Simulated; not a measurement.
# Simulated STM of Ta2CF2 MXene, 2 layers, AB

Aim: Tersoff-Hamann images and vacuum spectra of Ta2CF2 MXene, 2 layers, AB.

Main program and level: unnamed code; plane-wave DFT, PBE-D3(BJ), built-in PAW, in the first sound run; inputs show where later runs differ.

### 1. The structure

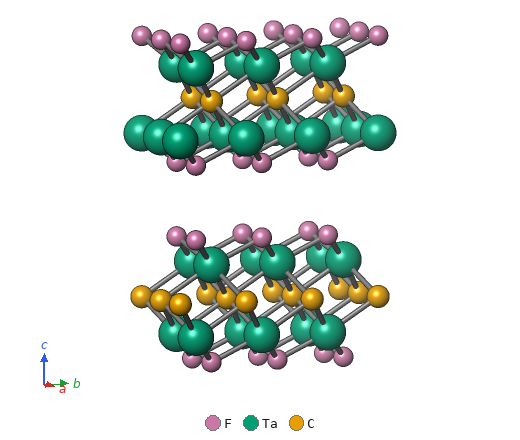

The cell as given, from the side, with the c axis up (fluorine pink, tantalum teal, carbon orange). 2×3×1 cells are drawn. Bonds to atoms that aren't drawn are left out. Some periodic images of atoms are drawn too.

The cell holds 10 atoms: 4 F, 4 Ta and 2 C. Its edges and angles: a = 3.226 Å, b = 3.226 Å, c = 54.372 Å, α = 90.0°, β = 90.0°, γ = 120.0°. Vacuum lies along c.

### 2. Relaxing the slab

The starting cell is a guess, so the in-plane lattice and the atoms are relaxed first, with the slab cut off from its images along the normal.

input.yaml reads:

```yaml
crystal:
  lattice:
    - [3.22608, 0.0, 0.0]
    - [-1.61304, 2.7938672346, 0.0]
    - [0.0, 0.0, 54.371500067]
  atoms:
    - { symbol: F, position: [0.3333333333, 0.6666666667, 0.3926689529] }
    - { symbol: Ta, position: [0.6666666667, 0.3333333333, 0.4105082584] }
    - { symbol: C, position: [0.0, 0.0, 0.4339198843] }
    - { symbol: Ta, position: [0.3333333333, 0.6666666667, 0.4573315101] }
    - { symbol: F, position: [0.6666666667, 0.3333333333, 0.4751708156] }
    - { symbol: F, position: [0.6666666667, 0.3333333333, 0.5248291844] }
    - { symbol: Ta, position: [0.0, 0.0, 0.5426684899] }
    - { symbol: C, position: [0.3333333333, 0.6666666667, 0.5660801157] }
    - { symbol: Ta, position: [0.6666666667, 0.3333333333, 0.5894917416] }
    - { symbol: F, position: [0.0, 0.0, 0.6073310471] }
  periodic: [true, true, false]
kpoints:
  mp_grid: { grid: [10, 10, 1] }
hamiltonian:
  xc: pbe
  dispersion: d3bj
scf:
  occupations: { method: fermi_dirac, width: 0.05 }
  convergence: { dr2_threshold: 1.0e-09 }
relax:
  f_tol: 0.015
  max_steps: 90
  cell: {}
output:
  write_potential: true
  write_density: true
  volumetric_format: npy
```

Started as:

```sh
$ dft run input.yaml --threads 2 --pin off --max-ram 3072MiB --backend cpu --events-out ev --progress --plain --runs-dir out
```

Numbers of over 12 decimals in the logs are rounded to 6 here.

The program printed:

```text
Warning: relax.cell: scf.convergence.dr2_threshold = 1e-9 eV is looser than the 2.12922743223e-10 eV advised for a relaxation that steers and ends on the stress (1e-10 eV for each atom of the cell: 10, times the square of relax.cell.stress_2d_tol = 0.05 N/m over 21.7 Å (the atoms' height at the walk's start and 5 Å past either face), 2.307e-2 GPa, over a crystal's default 0.05). What an SCF threshold leaves in a stress goes as its square root, and in the free energy as the threshold itself, and one threshold admits the most on a small cell: [figures from the program's tests cut] Set scf.convergence.dr2_threshold to 2.12922743223e-10 eV or tighter. [rest of the remark cut]
Engine: dft, aarch64-unknown-linux-gnu
Pseudopotentials: kind: paw
Pseudopotential: F, paw, valence charge 7, recommended cutoff 420 eV (normal), F.paw
Pseudopotential: Ta, paw, valence charge 13, recommended cutoff 420 eV (normal), Ta.paw
Pseudopotential: C, paw, valence charge 4, recommended cutoff 420 eV (normal), C.paw
Functional definition: PBE
  parameter kappa = 0.804
  parameter beta = 0.066725
  exchange = pbe_x(kappa = kappa, mu = beta*pi^2/3)
  correlation = pbe_c(beta = beta)
Crystal: 10 atoms, lattice volume = 490.063 Å³
Basis set: ecut = 420 eV, 9733 PW (Γ), exchange–correlation on 48×48×750 points (8 copies of the dense FFT grid, shifted against one another)
Bands: 54, of which v1, the nominal top of the filled ones, is band 44 counted from 1 (43 counted from 0)
Symmetry: 12 space group operations
Space group: P-3m1 (ITA 164), of the structure as read, at distance tolerance 7.9e-5 Å
k-points: 14 of 100
Non-local potential: F, projectors of the file, l = 0: 2, l = 1: 2, l = 2: 1
Non-local potential: Ta, projectors of the file, l = 0: 3, l = 1: 2, l = 2: 2, l = 3: 1
Non-local potential: C, projectors of the file, l = 0: 2, l = 1: 2, l = 2: 1
PAW form: soft (Blöchl's): semilocal exchange-correlation on the pseudo side does not see the compensation charge
PAW one-centre angular grid: F, 110 points (default); XC on 64 Gauss nodes
PAW one-centre angular grid: Ta, 590 points (default); XC on 64 Gauss nodes
PAW one-centre angular grid: C, 110 points (default); XC on 64 Gauss nodes
Initial density: superposition of atomic densities (neutral atoms: chi_scale 0, normalization atom), corrected by the library's trained network
Initial wavefunctions: pseudopotential atomic-orbital guess
Functional: x = pbe(κ = 0.804, μ = 0.219515), c = pbe(β = 0.066725)
SCF iter   1: F=—  HF=-43465.892536 eV  |F-HF|=—  |Δ(HF+E_count)|=         —  Δρ=3.71e-3  dr2=4.55e-1  ethr=1.77e-3  ⟨swp⟩=12.9  Hψ=4820  notcnv=0
preconditioner: auto → LDOS  [metal: Δε(μ)=0.038 eV  Ē_g=8.827 eV  σ=0.050 eV  W_gap=0.18  n_scr=34 (ndim 8)  ℏωp=11.6 eV  f_vac=0.733  D(μ)=6.78/eV (n_scr^D=26)  β→1.0]
SCF iter   2: F=—  HF=-43465.864263 eV  |F-HF|=—  |Δ(HF+E_count)|=   2.83e-2  Δρ=2.85e-3  dr2=6.43e-2  ethr=5.17e-4  ⟨swp⟩=5.0  Hψ=2056  notcnv=0  defer=12
SCF iter   3: F=—  HF=-43465.856790 eV  |F-HF|=—  |Δ(HF+E_count)|=   7.47e-3  Δρ=1.01e-3  dr2=3.26e-2  ethr=7.31e-5  ⟨swp⟩=3.3  Hψ=1850  notcnv=0  defer=12
SCF iter   4: F=—  HF=-43465.854883 eV  |F-HF|=—  |Δ(HF+E_count)|=   1.91e-3  Δρ=3.71e-4  dr2=5.45e-3  ethr=3.71e-5  ⟨swp⟩=2.0  Hψ=946  notcnv=0  defer=12
SCF iter   5: F=—  HF=-43465.854812 eV  |F-HF|=—  |Δ(HF+E_count)|=   7.18e-5  Δρ=1.61e-4  dr2=2.63e-4  ethr=6.19e-6  ⟨swp⟩=3.3  Hψ=1612  notcnv=0  defer=12
SCF iter   6: F=—  HF=-43465.854893 eV  |F-HF|=—  |Δ(HF+E_count)|=   8.18e-5  Δρ=8.73e-5  dr2=7.72e-5  ethr=2.99e-7  ⟨swp⟩=3.1  Hψ=1594  notcnv=0  defer=12
SCF iter   7: F=—  HF=-43465.855084 eV  |F-HF|=—  |Δ(HF+E_count)|=   1.91e-4  Δρ=3.49e-5  dr2=2.42e-5  ethr=8.77e-8  ⟨swp⟩=2.9  Hψ=1385  notcnv=0  defer=12
SCF iter   8: F=—  HF=-43465.855075 eV  |F-HF|=—  |Δ(HF+E_count)|=   9.13e-6  Δρ=1.38e-5  dr2=1.65e-6  ethr=2.75e-8  ⟨swp⟩=3.3  Hψ=1343  notcnv=0  defer=12
SCF iter   9: F=—  HF=-43465.854696 eV  |F-HF|=—  |Δ(HF+E_count)|=   3.79e-4  Δρ=5.50e-6  dr2=4.28e-7  ethr=1.87e-9  ⟨swp⟩=3.0  Hψ=1585  notcnv=0  defer=12
SCF iter  10: F=—  HF=-43465.854696 eV  |F-HF|=—  |Δ(HF+E_count)|=   2.67e-7  Δρ=2.20e-6  dr2=3.45e-8  ethr=4.86e-10  ⟨swp⟩=2.9  Hψ=1288  notcnv=0  defer=12
SCF iter  11: F=—  HF=-43465.854696 eV  |F-HF|=—  |Δ(HF+E_count)|=   9.26e-8  Δρ=1.26e-6  dr2=9.84e-9  ethr=3.92e-11  ⟨swp⟩=3.6  Hψ=1807  notcnv=0  defer=12
SCF iter  12: F=—  HF=-43465.854696 eV  |F-HF|=—  |Δ(HF+E_count)|=   3.22e-8  Δρ=3.41e-7  dr2=3.13e-9  ethr=1.12e-11  ⟨swp⟩=3.4  Hψ=1416  notcnv=0  defer=12
SCF iter  13: F=-43465.854696 eV  HF=-43465.854696 eV  |F-HF|=4.00e-10  |Δ(HF+E_count)|=   2.04e-9  Δρ=1.43e-7  dr2=2.15e-10  ethr=1.14e-12  ⟨swp⟩=13.1  Hψ=6409  notcnv=0
SCF 1 converged in 13 iterations: F = -43465.854696 eV  dr2 = 2.15e-10
  greatest PAW one-centre occupation: 0.999 electrons in one spin orbital (limit 2), on the Ta atom at site 8 (counted from 0), in its partial waves of l = 0
relax step   1: F+E_penalty+E_count = -43465.85469636 eV  Δ(F+E_penalty+E_count) = +0.000e0 eV  max|allowed force component| = 7.855e0 eV/Å  Δτ_max = 0.0000 Å  P = +13.926 N/m  Ω = 490.063 Å³  fix = [c, alpha, beta]  reactions: c +0.000 N/m  (13 SCF iters, accepted)
Crystal: 10 atoms, lattice volume = 490.261 Å³
Initial density: handed on by an earlier stage of this run
Initial wavefunctions: those handed on with the density
iter 1 solved again at ethr=9.70e-4 eV; its pass at ethr=3.10e-3 eV (dr2=8.54e-1 eV) is discarded
SCF iter   1: F=—  HF=-43470.640782 eV  |F-HF|=—  |Δ(HF+E_count)|=         —  Δρ=1.20e-2  dr2=8.69e-1  ethr=9.70e-4  ⟨swp⟩=2.4  Hψ=5289  notcnv=0
preconditioner: auto → LDOS  [metal: Δε(μ)=0.123 eV  Ē_g=8.980 eV  σ=0.050 eV  W_gap=0.49  n_scr=34 (ndim 8)  ℏωp=11.6 eV  f_vac=0.739  D(μ)=2.64/eV (n_scr^D=16)  β→1.0]
SCF iter   2: F=—  HF=-43470.538024 eV  |F-HF|=—  |Δ(HF+E_count)|=   1.03e-1  Δρ=5.74e-3  dr2=2.92e-1  ethr=9.70e-4  ⟨swp⟩=4.8  Hψ=1853  notcnv=0  defer=2
SCF iter   3: F=—  HF=-43470.480897 eV  |F-HF|=—  |Δ(HF+E_count)|=   5.71e-2  Δρ=1.16e-3  dr2=1.54e-2  ethr=3.32e-4  ⟨swp⟩=4.6  Hψ=1871  notcnv=0  defer=18
SCF iter   4: F=—  HF=-43470.480563 eV  |F-HF|=—  |Δ(HF+E_count)|=   3.33e-4  Δρ=4.62e-4  dr2=9.67e-4  ethr=1.75e-5  ⟨swp⟩=3.2  Hψ=1533  notcnv=0  defer=18
SCF iter   5: F=—  HF=-43470.480576 eV  |F-HF|=—  |Δ(HF+E_count)|=   1.23e-5  Δρ=1.45e-4  dr2=6.97e-5  ethr=1.10e-6  ⟨swp⟩=3.9  Hψ=1843  notcnv=0  defer=18
SCF iter   6: F=—  HF=-43470.480785 eV  |F-HF|=—  |Δ(HF+E_count)|=   2.09e-4  Δρ=3.11e-5  dr2=4.07e-6  ethr=7.93e-8  ⟨swp⟩=3.4  Hψ=1658  notcnv=0  defer=18
[...]
relax step   5: F+E_penalty+E_count = -43471.16963891 eV  Δ(F+E_penalty+E_count) = -2.345e-2 eV  max|allowed force component| = 5.733e-2 eV/Å  Δτ_max = 0.0712 Å  P = -0.291 N/m  Ω = 475.796 Å³  energy of the carried Pulay correction = +1.096e-2 eV  fix = [c, alpha, beta]  reactions: c -0.000 N/m  (10 SCF iters, accepted)
[...]
relax step   6: F+E_penalty+E_count = -43471.17347267 eV  Δ(F+E_penalty+E_count) = -3.834e-3 eV  max|allowed force component| = 1.284e-2 eV/Å  Δτ_max = 0.0418 Å  P = +0.025 N/m  Ω = 475.085 Å³  energy of the carried Pulay correction = +1.152e-2 eV  fix = [c, alpha, beta]  reactions: c +0.000 N/m  (11 SCF iters, accepted)
[...]
relax step   7: F+E_penalty+E_count = -43471.17395624 eV  Δ(F+E_penalty+E_count) = -4.836e-4 eV  max|allowed force component| = 1.112e-2 eV/Å  Δτ_max = 0.0175 Å  P = +0.031 N/m  Ω = 474.930 Å³  energy of the carried Pulay correction = +1.164e-2 eV  fix = [c, alpha, beta]  reactions: c +0.000 N/m  (10 SCF iters, accepted)
[...]
relax step   8: F+E_penalty+E_count = -43471.16387438 eV  Δ(F+E_penalty+E_count) = +1.008e-2 eV  max|allowed force component| = 1.111e-2 eV/Å  Δτ_max = 0.0000 Å  P = -0.189 N/m  Ω = 474.930 Å³  fix = [c, alpha, beta]  reactions: c -0.000 N/m  stress off target by 1.89e-1 N/m on what of the cell is left free  SCF on the basis re-selected at this cell (its energy is not comparable with the rows above)  (6 SCF iters)
[...]
relax step   9: F+E_penalty+E_count = -43471.16430753 eV  Δ(F+E_penalty+E_count) = -4.332e-4 eV  max|allowed force component| = 8.615e-3 eV/Å  Δτ_max = 0.0069 Å  P = -0.010 N/m  Ω = 474.499 Å³  energy of the carried Pulay correction = +3.681e-4 eV  fix = [c, alpha, beta]  reactions: c -0.000 N/m  (10 SCF iters, accepted)
iter 1 solved again at ethr=1.68e-7 eV; its pass at ethr=3.10e-3 eV (dr2=1.47e-4 eV) is discarded
SCF iter   1: F=—  HF=-43471.164153 eV  |F-HF|=—  |Δ(HF+E_count)|=         —  Δρ=5.06e-6  dr2=2.59e-8  ethr=1.68e-7  ⟨swp⟩=7.5  Hψ=8988  notcnv=0
eigensolver tolerance schedule: the retry pair's looser diagonalisation over-reported the residual by 5684.06 of it (diagonalisation noise at 0.44 of the residual, at the tolerance the schedule requests for it); recorded, not acted on — ethr = c·dr2/N_el stays at c = 1.0e-1
preconditioner: auto → LDOS  [insulator: Δε(μ)=0.179 eV  Ē_g=8.620 eV  σ=0.050 eV  W_gap=0.60  n_scr=34 (ndim 8)  ℏωp=11.8 eV  f_vac=0.729  D(μ)=1.55/eV (n_scr^D=12)  ε∞_Penn≈2.9  β→1.0]
SCF iter   2: F=—  HF=-43471.163960 eV  |F-HF|=—  |Δ(HF+E_count)|=   1.93e-4  Δρ=5.23e-6  dr2=7.59e-8  ethr=2.95e-11  ⟨swp⟩=7.2  Hψ=3530  notcnv=0
SCF iter   3: F=—  HF=-43471.163960 eV  |F-HF|=—  |Δ(HF+E_count)|=   7.53e-9  Δρ=8.85e-7  dr2=1.96e-9  ethr=2.95e-11  ⟨swp⟩=4.1  Hψ=1741  notcnv=0
SCF iter   4: F=-43471.163960 eV  HF=-43471.163960 eV  |F-HF|=2.33e-10  |Δ(HF+E_count)|=   7.87e-9  Δρ=3.88e-7  dr2=7.61e-10  ethr=1.14e-12  ⟨swp⟩=20.5  Hψ=7701  notcnv=0
SCF 10 converged in 4 iterations: F = -43471.163960 eV  dr2 = 7.61e-10
relax step  10: F+E_penalty+E_count = -43471.16395995 eV  Δ(F+E_penalty+E_count) = +3.476e-4 eV  max|allowed force component| = 8.615e-3 eV/Å  Δτ_max = 0.0000 Å  P = -0.016 N/m  Ω = 474.499 Å³  fix = [c, alpha, beta]  reactions: c -0.000 N/m  stress off target by 1.63e-2 N/m on what of the cell is left free  SCF on the basis re-selected at this cell (its energy is not comparable with the rows above)  (4 SCF iters)
basis re-selected at this cell: Δ(F+E_penalty+E_count) = +3.476e-4 eV, ΔP = -0.006 N/m vs the last step (what re-selecting the basis moved, of the pressure what is left beyond the Pulay correction that the steps carried, after the strain that the cell walked since its last selection, with what the two solves' SCF thresholds leave and, on support functions, any second-order correction that the steps lacked; it is no m [...]
WARN: The output density's exchange-correlation potential varies sharply where the density is thin. Do not read a vacuum level from v_tot or v_xc, or from such a field of the output density. On a cell that repeats whose density bears no net charge and no dipole along the vacuum's axis use v_es (v_loc + v_h of the components); under efield.dipole_correction with no amplitude use v_es + v_field, which holds any externa [...]
SCF converged after 4 iterations
Free energy (F): -43471.163960 eV
Harris-Foulkes:  -43471.163960 eV  (|F-HF|=2.33e-10)
Internal energy: -43471.150860 eV  (E = F + TS)
E sigma→0 (E₀):  -43471.157410 eV
Entropy (-TS):   -0.013100 eV (-1.310 meV/atom)
Fermi energy:    -3.769068 eV
--- Per-component energies (eV) ---
  E_band       = -2286.460203
  E_kinetic    = 2480.256258
  E_local      = -703824.407717  (includes V_loc(G=0)·N_el)
  E_nonlocal   = 407.832919
  E_hartree    = 350365.314958
  E_xc         = -1293.016987
  E_vxc        = -1349.572878  (∫ρ·V_xc dr)
  E_paw        = -34588.133628  (= ΣΔE_a)
  E_vpaw       = -731.216039  (= ΣTr[D̂ρ^β])
  E_aug_tail   = 0.008856  (compensation charges beyond the density's cutoff)
  E_ewald      = 342983.318165
  E_disp       = -2.323683  (pairwise vdW)
  E_smearing   = -0.013100  (= −TS)
  E_closure    = 0.000000  (closes the sum)
  Σ components = -43471.163960   (vs F -43471.163960, Δ=0.00e0)
--- Forces (eV/Å), atoms counted from 1 ---
  atom   1  F     -0.00000000     0.00000000     0.00035838
  atom   2  Ta     0.00000000    -0.00000000     0.00861502
  atom   3  C     -0.00000000     0.00000000    -0.00709389
  atom   4  Ta     0.00000000     0.00000000     0.00058438
  atom   5  F     -0.00000000    -0.00000000    -0.00338892
  atom   6  F      0.00000000     0.00000000     0.00338892
  atom   7  Ta     0.00000000    -0.00000000    -0.00058438
  atom   8  C      0.00000000    -0.00000000     0.00709389
  atom   9  Ta    -0.00000000     0.00000000    -0.00861502
  atom  10  F     -0.00000000    -0.00000000    -0.00035838
  max |Σ_I F_I| component: 1.87e-17 eV/Å
--- 2D stress c σ (N/m, compression-positive) ---
       -0.016281       0.000000      -0.000000
        0.000000      -0.016281      -0.000000
       -0.000000      -0.000000      -0.000000
  P = ½ c Tr σ = -0.0163 N/m
--- Band table (eV; the first three rows and the last of 14) ---
  k-point 0: bands = [... 40 lower, -5.5708, -5.5708, -5.5707, -5.5707, -4.5488, -4.5342, -3.3697, -3.1334, ... 6 higher]
  k-point 1: bands = [... 40 lower, -5.9163, -5.9145, -5.3372, -5.3362, -4.4925, -4.4818, -3.0952, -2.9050, ... 6 higher]
  k-point 2: bands = [... 40 lower, -6.6069, -6.6014, -4.6863, -4.6846, -4.3425, -4.3203, -3.2601, -3.1258, ... 6 higher]
  k-point 13: bands = [... 40 lower, -5.2304, -5.2245, -5.0737, -5.0388, -3.6227, -3.5900, -2.0387, -2.0151, ... 6 higher]
  the weakly bound empty levels are not read free of the cell's end (no_gap_told)
--- Relaxed structure (8 steps of the walk, 8 accepted, 2 SCFs on fresh bases) ---
  F+E_penalty+E_count = -43471.16395995 eV   max|allowed force component| = 8.615e-3 eV/Å   (the final SCF, on the basis selected at the relaxed cell)
  cell:  # Å, volume = 474.4986 Å³
    - [3.174435, 0, 0]
    - [-1.587218, 2.749142, 0]
    - [0, 0, 54.371500067]
  atoms:
    - { symbol: F, position: [0.333333, 0.666667, 0.382060] }
    - { symbol: Ta, position: [0.666667, 0.333333, 0.408041] }
    - { symbol: C, position: [2.4053604916000904e-18, 1.1102230246496959e-17, 0.428283] }
    - { symbol: Ta, position: [0.333333, 0.666667, 0.448520] }
    - { symbol: F, position: [0.666667, 0.333333, 0.474354] }
    - { symbol: F, position: [0.666667, 0.333333, 0.525646] }
    - { symbol: Ta, position: [1.1417011024019212e-17, 1.1102230246495623e-17, 0.551480] }
    - { symbol: C, position: [0.333333, 0.666667, 0.571717] }
    - { symbol: Ta, position: [0.666667, 0.333333, 0.591959] }
    - { symbol: F, position: [1.2538200018334462e-17, 1.1102230246494817e-17, 0.617940] }
```

It took 6 min on 2 threads of Arm Neoverse N1, shared host; peak memory 0.93 GiB; 12 min of CPU time.

Relaxation path:

```
step  energy less that of the first step (eV)  largest force component (eV/Å)  volume (Å³)
   1                                   0.0000                          7.8547       490.06
   2                                  -4.6257                          2.2574       490.26
   3                                  -5.0885                          1.6081       477.26
   4                                  -5.2915                          0.2706       478.85
   5                                  -5.3149                          0.0573       475.80
   6                                  -5.3188                          0.0128       475.09
   7                                  -5.3193                          0.0111       474.93
  8*                                  -5.3092                          0.0111       474.93
   9                                  -5.3096                          0.0086       474.50
 10*                                  -5.3093                          0.0086       474.50
```

Relaxation steps marked * repeat the geometry before them on a plane-wave basis chosen anew for their cell, so energy and pressure can jump there.

The run keeps the 12 symmetry operations that it works with, so distortions that break them were not tested.

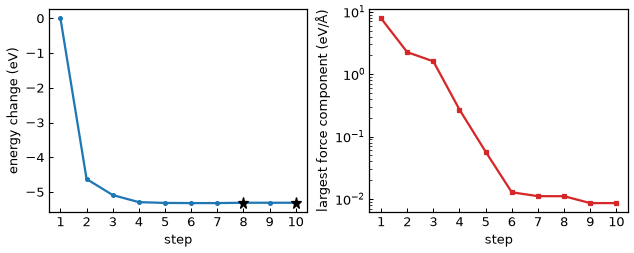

Energy and largest force along the relaxation. Stars mark steps on a basis chosen anew.

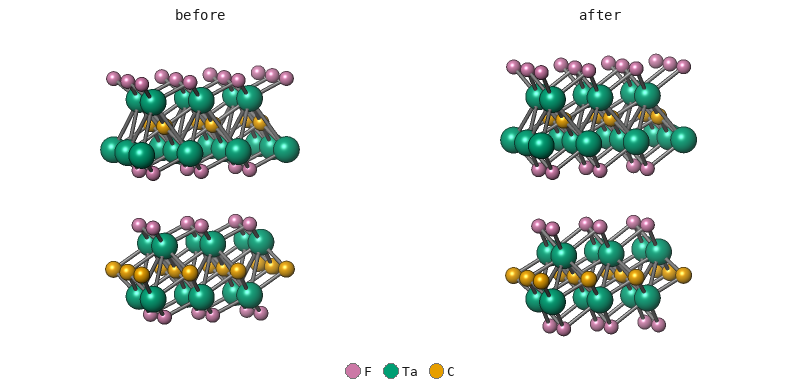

Before and after, at one scale. Bonds to atoms that aren't drawn are left out.

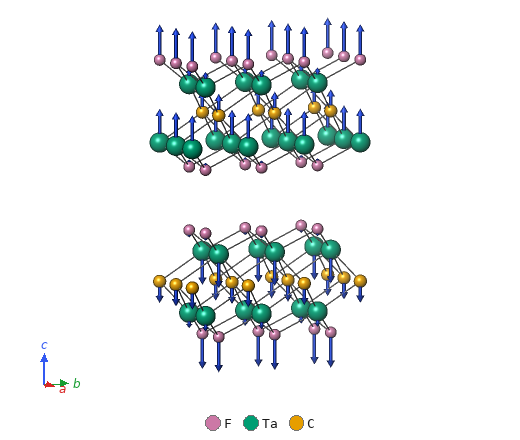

Displacements in the relaxation, exaggerated, measured against the changing cell; the longest in the cell stands for 0.58 Å. Bonds to atoms that aren't drawn are left out. 2×3×1 cells are drawn. Some periodic images of atoms are drawn too.

```
cell as run  before  after  change
      a (Å)   3.226  3.174  -1.6 %
      b (Å)   3.226  3.174  -1.6 %
```

The atoms that moved most (Å, along periodic axes as changes of fractional coordinates times the final cell, across vacuum about the mean position):

```
atom     dx     dy      dz  length
  F1  0.000  0.000  -0.577   0.577
 F10  0.000  0.000   0.577   0.577
 Ta7  0.000  0.000   0.479   0.479
 Ta4  0.000  0.000  -0.479   0.479
  C8  0.000  0.000   0.306   0.306
  C3  0.000  0.000  -0.306   0.306
 Ta9  0.000  0.000   0.134   0.134
 Ta2  0.000  0.000  -0.134   0.134
```

Final coordinates:

```cif
data_structure
_symmetry_space_group_name_H-M 'P 1'
_symmetry_Int_Tables_number 1
_cell_length_a 3.1744
_cell_length_b 3.1744
_cell_length_c 54.3715
_cell_angle_alpha 90.000
_cell_angle_beta 90.000
_cell_angle_gamma 120.000
_cell_volume 474.50
loop_
_atom_site_label
_atom_site_type_symbol
_atom_site_fract_x
_atom_site_fract_y
_atom_site_fract_z
_atom_site_occupancy
F1 F 0.33333 0.66667 0.38206 1
Ta2 Ta 0.66667 0.33333 0.40804 1
C3 C 0.00000 0.00000 0.42828 1
Ta4 Ta 0.33333 0.66667 0.44852 1
F5 F 0.66667 0.33333 0.47435 1
F6 F 0.66667 0.33333 0.52565 1
Ta7 Ta 0.00000 0.00000 0.55148 1
C8 C 0.33333 0.66667 0.57172 1
Ta9 Ta 0.66667 0.33333 0.59196 1
F10 F 0.00000 0.00000 0.61794 1
```

This step gave:

- energy at zero smearing: -43471.1574 eV

The lattice constant a goes from 3.226 to 3.174 Å.

(Part 1 of 3 ends here.)

[Logs are printed without paths, hosts, clocks, repeated set-up lines and the standing remarks that a program may print on its own settings, such as how far it seeks lower states.]

[Hosts, paths, dates, database ids (printed as entryN), source tags and the programs' standing remarks are cut or masked in the printed files.]
